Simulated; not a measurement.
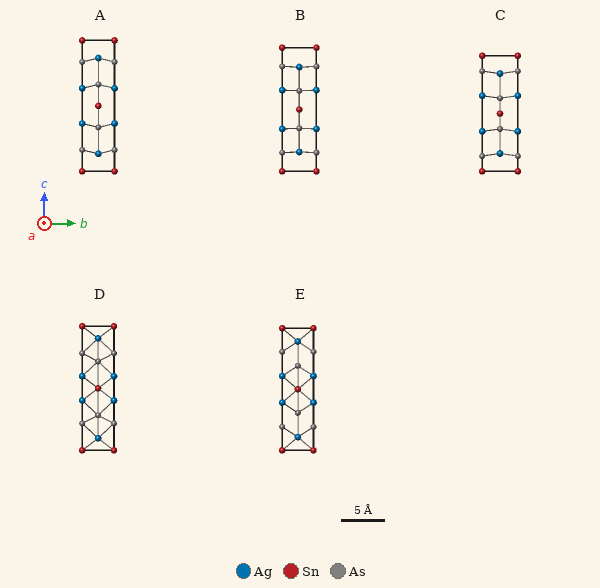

5 geometries from one relaxation of a crystal of Ag$_{2}$SnAs$_{2}$ (built on the K2NiO2-139 type type), in shuffled order. The picture is a ball-and-stick view of the conventional cell (2 times the calculation's cell), seen along the a axis. Lengths and directions refer to the drawn axes.

Level of theory: DFT, PBEsol, plane waves, PAW. Set-up: plane-wave cutoff 420 eV; k-point mesh 8 × 8 × 8; occupations fermi dirac; smearing width 0.03 eV; no spin polarisation; cell and atoms relaxed; force threshold 0.01 eV/Å; at most 120 steps.

### Order the frames from highest to lowest energy.

C, B, A, E, D. They are steps 0, 2, 4, 6, 18, at +15.247 eV per cell of the calculation, +2.783 eV per cell of the calculation, +0.812 eV per cell of the calculation, +0.297 eV per cell of the calculation relative to the last. The energy falls by 15.247 eV per cell of the calculation in 15 accepted moves (18 points after the start). The largest force component goes from 32 to 0.0017 eV/Å. The pressure goes from 47.64 to 0.01 GPa. The line search rejected the trial step at point 8 of the run, counted from 0. The SCF was repeated twice at an unchanged geometry on a basis and grid sized afresh for the cell, which shifted the energy by 2.2 meV per cell of the calculation at most. The largest moves relative to the cell, 1.22 Å, are those of As atoms. By element the largest moves are As 1.22 Å, Ag 0.82 Å. Sn stays in place. Cell: a = b 4.161 → 3.711 Å (−10.8 %), c 13.512 → 14.499 Å (+7.3 %). Volume −14.7 %. Some distances before and after: As–As 4.325 → 2.793 Å, As–Sn 1.793 → 3.147 Å, Ag–Ag 4.173 → 2.833 Å, Ag–Sn 3.607 → 2.982 Å. New near contacts form, among them: Ag–Ag (4.17 → 2.83 Å). Among the angles between lasting bonds that change: As–Ag–As 168.6° → 113.2°, Ag–As–Ag 168.6° → 113.2°, As–Ag–As 95.7° → 56.6°. The space group stays I4/mmm (No. 139). Cost: 3.3 min on 2 threads of Arm Neoverse V2, on a shared host, peak memory 0.58 GiB.
